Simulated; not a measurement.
# Thickness series of a Ag/MgO/Au junction, part 2 of 6

How fast does the current through Ag/MgO/Au fall with each added layer? The lower electrode is Ag fcc(001), the upper one Au fcc(001); the barrier is MgO rock salt(001) (non-polar). In the first transport cell, after relaxation, the nearest pair of electrode and barrier is Ag–O at 2.54 Å, along the normal, at the lower face and Au–Mg at 3.16 Å, along the normal, at the upper one. All share a net of side 3.005 Å, which strains the lower electrode by +2.4 %, the upper one by +2.2 % and the barrier by +0.0 %, against typed lattice constants near PBE's. The first steps treat the bulk electrodes alone.

PBE DFT, plane waves, PAW files (the session's first sound run).

So far: Set-up; Layer spacing of the electrode, electrode Ag fcc(001); Layer spacing of the electrode, electrode Au fcc(001).

## (4) Relaxation

System of this step: Ag/MgO/Au. The cell holds 16 atoms: 4 Ag, 4 O, 4 Mg and 4 Au. Its edges and angles: a = 3.005 Å, b = 3.005 Å, c = 39.621 Å, α = 90.0°, β = 90.0°, γ = 90.0°. Vacuum lies along c.

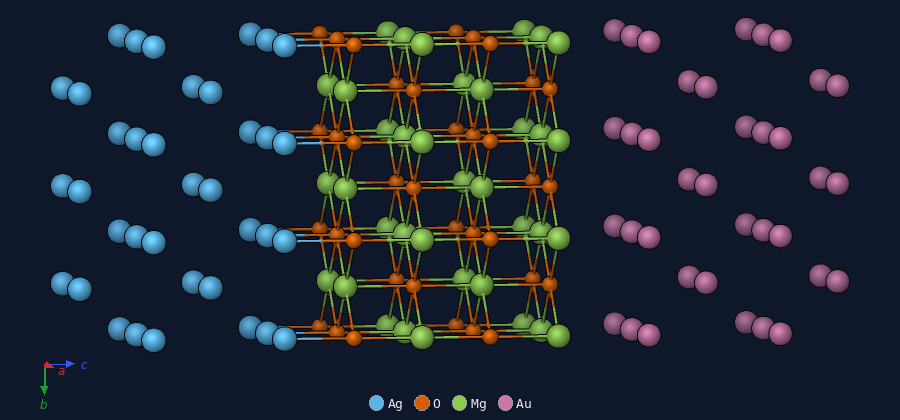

The cell of this step (silver blue, oxygen orange, magnesium green, gold pink). 2×3×1 cells are drawn. Some periodic images of atoms are drawn too.

The starting distances are typed guesses, too rough for a quantity that is exponential in distance. A short slab in vacuum serves: only the barrier and the layers next to it are taken over, and later cells can add or drop layers in the barrier's middle. The dipole correction removes the field that unlike faces would set up across the vacuum.

The input, input.yaml:

```yaml
crystal:
  lattice:
    - [3.005, 0.0, 0.0]
    - [0.0, 3.005, 0.0]
    - [0.0, 0.0, 39.621407972]
  atoms:
    - { symbol: Ag, position: [0.5, 0.5, 0.2019110478] }
    - { symbol: Ag, position: [0.0, 0.0, 0.2534009113] }
    - { symbol: Ag, position: [0.5, 0.5, 0.3048907747] }
    - { symbol: Ag, position: [0.0, 0.0, 0.3563806381] }
    - { symbol: O, position: [0.0, 0.0, 0.4108966211] }
    - { symbol: Mg, position: [0.5, 0.5, 0.4108966211] }
    - { symbol: O, position: [0.5, 0.5, 0.4645317894] }
    - { symbol: Mg, position: [0.0, 0.0, 0.4645317894] }
    - { symbol: O, position: [0.0, 0.0, 0.5181669577] }
    - { symbol: Mg, position: [0.5, 0.5, 0.5181669577] }
    - { symbol: O, position: [0.5, 0.5, 0.571802126] }
    - { symbol: Mg, position: [0.0, 0.0, 0.571802126] }
    - { symbol: Au, position: [0.0, 0.0, 0.6429757704] }
    - { symbol: Au, position: [0.5, 0.5, 0.6946801643] }
    - { symbol: Au, position: [0.0, 0.0, 0.7463845582] }
    - { symbol: Au, position: [0.5, 0.5, 0.7980889522] }
kpoints:
  mp_grid: { grid: [8, 8, 1] }
scf:
  occupations: { method: fermi_dirac, width: 0.1 }
  max_iter: 150
hamiltonian:
  xc: pbe
efield:
  axis: 3
  dipole_correction: true
relax:
  f_tol: 0.04
  max_steps: 60
output:
  forces: true
```

Started as:

```sh
> dft run input.yaml --threads 4 --pin off --max-ram 12288MiB --backend cpu --events-out ev --progress --plain --runs-dir out
```

Numbers of over 12 decimals in the logs are rounded to 6 here.

The log of the run:

```text
[...]
Crystal: 16 atoms, lattice volume = 357.782 Å³
Basis set: ecut = 420 eV, 6877 PW (Γ), exchange–correlation on 48×48×540 points (8 copies of the dense FFT grid, shifted against one another)
Bands: 130, of which v1, the nominal top of the filled ones, is band 108 counted from 1 (107 counted from 0)
Symmetry: 8 space group operations
[...]
k-points: 15 of 64
[...]
SCF iter   1: F=—  HF=-92933.042160 eV  |F-HF|=—  |Δ(HF+E_count)|=         —  Δρ=3.57e-3  dr2=2.41e0  ethr=1.77e-3  p=-0.039 e·Å  D=-1.96e-2 V/Å  ΔV_dip=0.78 eV  dr2_dipole=1.88e0  V_vac-E_F(+/−)=4.87/4.09 eV  ⟨swp⟩=7.5  Hψ=7955  notcnv=0  defer=95
efield: sawtooth ramp at fractional position 0.9500 (placed from the atoms, in the widest stretch of the axis that holds none; the zero of the levels goes with the place), width 0.1000; the density the first Hamiltonian is built on has a dipole p = -0.039 e·Å; the dipole correction subtracts the counter field D = -1.96e-2 V/Å, which shifts the + side's vacuum level by +0.78 eV against the − side's; the planar-averaged density in the ramp window peaks in size at 2.7e-5 e/Å³
[...]
SCF iter   2: F=—  HF=-92933.019311 eV  |F-HF|=—  |Δ(HF+E_count)|=   2.28e-2  Δρ=3.21e-3  dr2=1.56e-1  ethr=1.12e-3  p=-0.038 e·Å  D=-1.94e-2 V/Å  ΔV_dip=0.77 eV  dr2_dipole=2.43e-4  V_vac-E_F(+/−)=5.08/4.31 eV  ⟨swp⟩=1.8  Hψ=2328  notcnv=0  defer=170
[...]
SCF iter   6: F=-92933.000115 eV  HF=-92933.000129 eV  |F-HF|=1.40e-5  |Δ(HF+E_count)|=   2.81e-5  Δρ=5.84e-5  dr2=1.75e-5  ethr=1.85e-8  p=-0.034 e·Å  D=-1.74e-2 V/Å  ΔV_dip=0.69 eV  dr2_dipole=5.14e-7  V_vac-E_F(+/−)=5.00/4.32 eV  ⟨swp⟩=3.4  Hψ=7279  notcnv=0
SCF 1 converged in 6 iterations: F = -92933.000115 eV  dr2 = 1.75e-5
[...]
relax step   1: F+E_penalty+E_count = -92933.00011537 eV  Δ(F+E_penalty+E_count) = +0.000e0 eV  max|allowed force component| = 1.989e0 eV/Å  Δτ_max = 0.0000 Å  (6 SCF iters, dr2 threshold 4.00e-5 eV, accepted)
[...]
SCF iter   1: F=—  HF=-92933.335660 eV  |F-HF|=—  |Δ(HF+E_count)|=         —  Δρ=5.36e-3  dr2=3.67e-1  ethr=1.68e-4  p=-0.034 e·Å  D=-1.74e-2 V/Å  ΔV_dip=0.69 eV  dr2_dipole=8.91e-2  V_vac-E_F(+/−)=4.99/4.30 eV  ⟨swp⟩=1.7  Hψ=6756  notcnv=0  defer=171
efield: sawtooth ramp at fractional position 0.9500 (handed on by an earlier solve), width 0.1000; the density the first Hamiltonian is built on has a dipole p = -0.034 e·Å; the dipole correction subtracts the counter field D = -1.74e-2 V/Å, which shifts the + side's vacuum level by +0.69 eV against the − side's; the planar-averaged density in the ramp window peaks in size at 5.7e-6 e/Å³
[...]
SCF iter   2: F=—  HF=-92933.336655 eV  |F-HF|=—  |Δ(HF+E_count)|=   9.96e-4  Δρ=4.30e-3  dr2=2.45e-1  ethr=1.68e-4  p=-0.038 e·Å  D=-1.93e-2 V/Å  ΔV_dip=0.76 eV  dr2_dipole=1.43e-4  V_vac-E_F(+/−)=5.07/4.31 eV  ⟨swp⟩=2.5  Hψ=3267  notcnv=0  defer=171
[...]
SCF iter   6: F=-92933.298992 eV  HF=-92933.298999 eV  |F-HF|=6.87e-6  |Δ(HF+E_count)|=   1.65e-5  Δρ=4.72e-5  dr2=1.39e-5  ethr=4.63e-8  p=-0.033 e·Å  D=-1.66e-2 V/Å  ΔV_dip=0.66 eV  dr2_dipole=5.51e-7  V_vac-E_F(+/−)=4.97/4.31 eV  ⟨swp⟩=2.9  Hψ=7139  notcnv=0
SCF 2 converged in 6 iterations: F = -92933.298992 eV  dr2 = 1.39e-5
relax step   2: F+E_penalty+E_count = -92933.29899167 eV  Δ(F+E_penalty+E_count) = -2.989e-1 eV  max|allowed force component| = 6.169e-1 eV/Å  Δτ_max = 0.1950 Å  (6 SCF iters, dr2 threshold 1.00e-4 eV, accepted)
[...]
SCF iter   6: F=-92933.402198 eV  HF=-92933.402209 eV  |F-HF|=1.03e-5  |Δ(HF+E_count)|=   1.48e-5  Δρ=6.47e-5  dr2=1.92e-5  ethr=1.10e-8  p=-0.033 e·Å  D=-1.65e-2 V/Å  ΔV_dip=0.65 eV  dr2_dipole=1.47e-6  V_vac-E_F(+/−)=4.96/4.30 eV  ⟨swp⟩=3.4  Hψ=8183  notcnv=0
SCF 3 converged in 6 iterations: F = -92933.402198 eV  dr2 = 1.92e-5
relax step   3: F+E_penalty+E_count = -92933.40219840 eV  Δ(F+E_penalty+E_count) = -1.032e-1 eV  max|allowed force component| = 1.627e-1 eV/Å  Δτ_max = 0.1988 Å  (6 SCF iters, dr2 threshold 2.38e-5 eV, accepted)
[...]
relax step   4: F+E_penalty+E_count = -92933.41687078 eV  Δ(F+E_penalty+E_count) = -1.467e-2 eV  max|allowed force component| = 1.543e-1 eV/Å  Δτ_max = 0.0873 Å  (7 SCF iters, dr2 threshold 1.84e-6 eV, accepted)
[...]
relax step   5: F+E_penalty+E_count = -92933.41634845 eV  Δ(F+E_penalty+E_count) = +5.223e-4 eV  max|allowed force component| = 2.216e-1 eV/Å  Δτ_max = 0.0580 Å  (7 SCF iters, dr2 threshold 1.66e-6 eV, rejected (line search))
SCF iter   1: F=—  HF=-92933.425194 eV  |F-HF|=—  |Δ(HF+E_count)|=         —  Δρ=1.43e-3  dr2=2.59e-2  ethr=8.42e-5  p=-0.034 e·Å  D=-1.70e-2 V/Å  ΔV_dip=0.67 eV  dr2_dipole=8.74e-5  V_vac-E_F(+/−)=4.96/4.29 eV  ⟨swp⟩=3.5  Hψ=3706  notcnv=0  defer=184
[...]
SCF iter   8: F=-92933.420241 eV  HF=-92933.420241 eV  |F-HF|=4.51e-9  |Δ(HF+E_count)|=   7.45e-8  Δρ=2.13e-6  dr2=2.71e-8  ethr=4.63e-11  p=-0.033 e·Å  D=-1.69e-2 V/Å  ΔV_dip=0.67 eV  dr2_dipole=8.76e-9  V_vac-E_F(+/−)=4.97/4.30 eV  ⟨swp⟩=4.9  Hψ=6264  notcnv=0
SCF 6 converged in 8 iterations: F = -92933.420241 eV  dr2 = 2.71e-8
relax step   6: F+E_penalty+E_count = -92933.42024130 eV  Δ(F+E_penalty+E_count) = -3.371e-3 eV  max|allowed force component| = 1.276e-2 eV/Å  Δτ_max = 0.0283 Å  (8 SCF iters, accepted)
SCF converged after 8 iterations
Free energy (F): -92933.420241 eV
[...]
Internal energy: -92933.337335 eV  (E = F + TS)
E sigma→0 (E₀):  -92933.378788 eV
Entropy (-TS):   -0.082907 eV (-5.182 meV/atom)
Fermi energy:    7.369108 eV
Dipole field:    D = -0.016794 V/Å  (p = -0.033206 e·Å, saw-weighted, corrected)
Work function:   Φ+ = 4.9661 eV   Φ− = 4.3007 eV
Levels:          The Fermi level and band energies are counted from a zero that moves with the ramp; work functions are not
[...]
--- Forces (eV/Å), atoms counted from 1 ---
  atom   1  Ag    -0.00000000    -0.00000000    -0.00596621
  atom   2  Ag    -0.00000000    -0.00000000    -0.00513453
  atom   3  Ag    -0.00000000    -0.00000000    -0.00330115
  atom   4  Ag    -0.00000000    -0.00000000    -0.00735597
  atom   5  O      0.00000000    -0.00000000     0.01115926
  atom   6  Mg     0.00000000    -0.00000000     0.00146841
  atom   7  O     -0.00000000     0.00000000    -0.01276922
  atom   8  Mg     0.00000000     0.00000000     0.00056136
  atom   9  O      0.00000000     0.00000000     0.00563579
  atom  10  Mg     0.00000000     0.00000000     0.00540381
  atom  11  O     -0.00000000    -0.00000000    -0.01004559
  atom  12  Mg    -0.00000000     0.00000000    -0.00165989
  atom  13  Au     0.00000000    -0.00000000     0.00555961
  atom  14  Au     0.00000000     0.00000000     0.00270630
  atom  15  Au     0.00000000    -0.00000000     0.00799016
  atom  16  Au     0.00000000     0.00000000     0.00566731
  max |Σ_I F_I| component: 8.06e-5 eV/Å
--- Relaxed structure (6 steps of the walk, 5 accepted, 0 SCFs on fresh bases) ---
  F+E_penalty+E_count = -92933.42024130 eV   max|allowed force component| = 1.276e-2 eV/Å
  atoms:
    - { symbol: Ag, position: [0.5, 0.5, 0.196529] }
    - { symbol: Ag, position: [-1.9441313571746034e-17, 0, 0.245812] }
    - { symbol: Ag, position: [0.5, 0.5, 0.296633] }
    - { symbol: Ag, position: [-2.6481077081187707e-17, 0, 0.346043] }
    - { symbol: O, position: [-2.0799955727153605e-18, 0, 0.410085] }
    - { symbol: Mg, position: [0.5, 0.5, 0.411331] }
    - { symbol: O, position: [0.5, 0.5, 0.463985] }
    - { symbol: Mg, position: [2.451626573344023e-18, 0, 0.465489] }
    - { symbol: O, position: [-7.595831709629575e-19, 0, 0.517870] }
    - { symbol: Mg, position: [0.5, 0.5, 0.519376] }
    - { symbol: O, position: [0.5, 0.5, 0.571950] }
    - { symbol: Mg, position: [3.633466336862979e-18, 0, 0.573220] }
    - { symbol: Au, position: [2.568244986712142e-17, 0, 0.653001] }
    - { symbol: Au, position: [0.5, 0.5, 0.702712] }
    - { symbol: Au, position: [1.7107951391946178e-17, 0, 0.753063] }
    - { symbol: Au, position: [0.5, 0.5, 0.802409] }
```

Wall time 60 s (4 threads of AMD EPYC 7R43, shared host); peak memory 1.5 GiB; 3.9 min of CPU time.

The steps of the relaxation:

| step | energy less that of the first step (eV) | largest force component (eV/Å) |
| --- | --- | --- |
| 1 | 0.0000 | 1.9892 |
| 2 | -0.2989 | 0.6169 |
| 3 | -0.4021 | 0.1627 |
| 4 | -0.4168 | 0.1543 |
| 5 | -0.4162 | 0.2216 |
| 6 | -0.4201 | 0.0128 |

Relaxation step 5 was tried and not accepted.

Forces are held to the 8 operations that the run works with; a distortion that breaks them can't arise in this run.

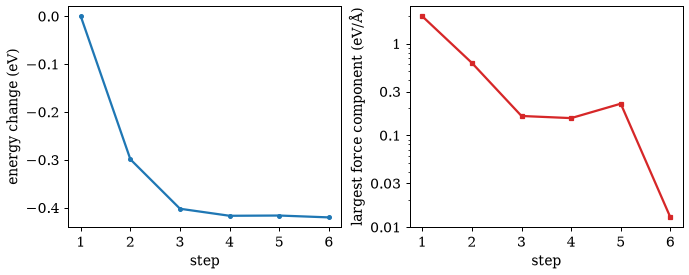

Energy and largest force along the relaxation.

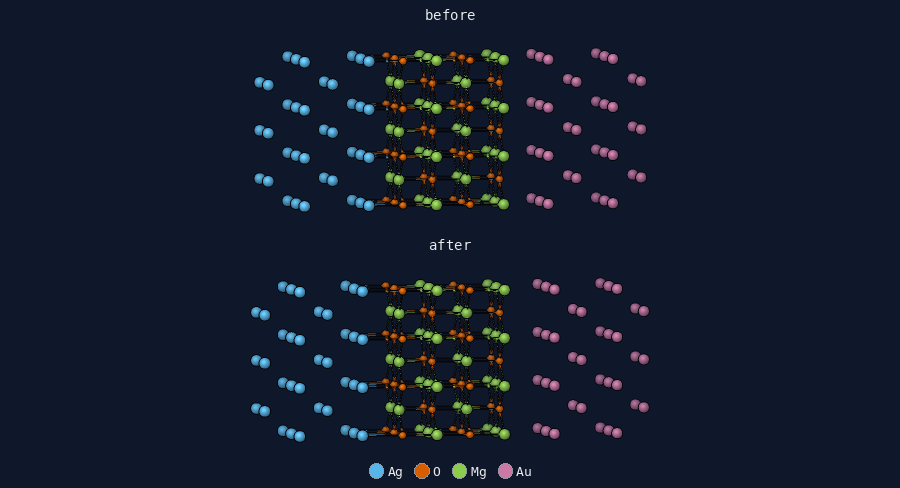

The structure before and after the relaxation, drawn at the same scale.

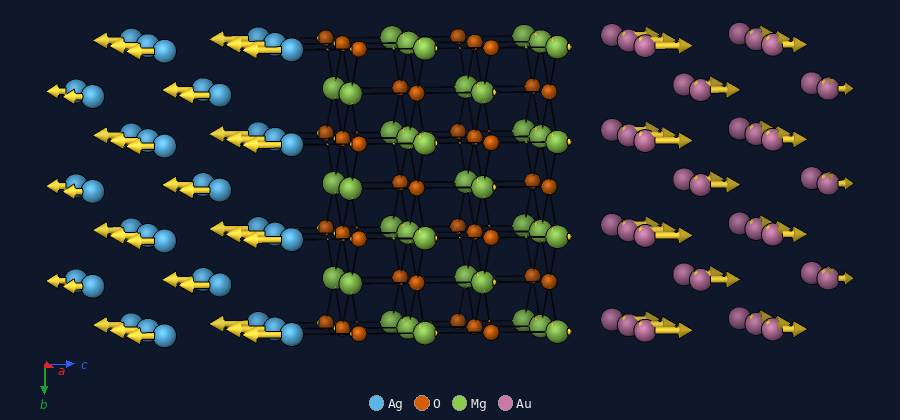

Displacements in the relaxation, exaggerated; the longest in the cell stands for 0.41 Å. 2×3×1 cells are drawn. Some periodic images of atoms are drawn too.

The atoms that moved most (Å):

| atom | dx | dy | dz | length |
| --- | --- | --- | --- | --- |
| Ag4 | 0.000 | 0.000 | -0.410 | 0.410 |
| Au13 | 0.000 | 0.000 | 0.397 | 0.397 |
| Ag3 | 0.000 | 0.000 | -0.327 | 0.327 |
| Au14 | 0.000 | 0.000 | 0.318 | 0.318 |
| Ag2 | 0.000 | 0.000 | -0.301 | 0.301 |
| Au15 | 0.000 | 0.000 | 0.265 | 0.265 |
| Ag1 | 0.000 | 0.000 | -0.213 | 0.213 |
| Au16 | 0.000 | 0.000 | 0.171 | 0.171 |

Numbers from this step:

```yaml
free_energy: -92933.4202 eV
fermi_energy: 7.369 eV
work_function_upper_face: 4.966 eV
work_function_lower_face: 4.301 eV
dipole_moment: -0.03321 e·Å
dipole_field: -0.01679 V/Å
```

The largest force component on a free atom ends at 0.013 eV/Å. The work functions of the outer faces are 4.30 and 4.97 eV.

(Part 2 of 6 ends here.)

[Logs are printed without paths, hosts, clocks, repeated set-up lines and the standing remarks that a program may print on its own settings, such as how far it seeks lower states.]

[Hosts, paths, dates, database ids (printed as entryN), source tags and the programs' standing remarks are cut or masked in the printed files.]
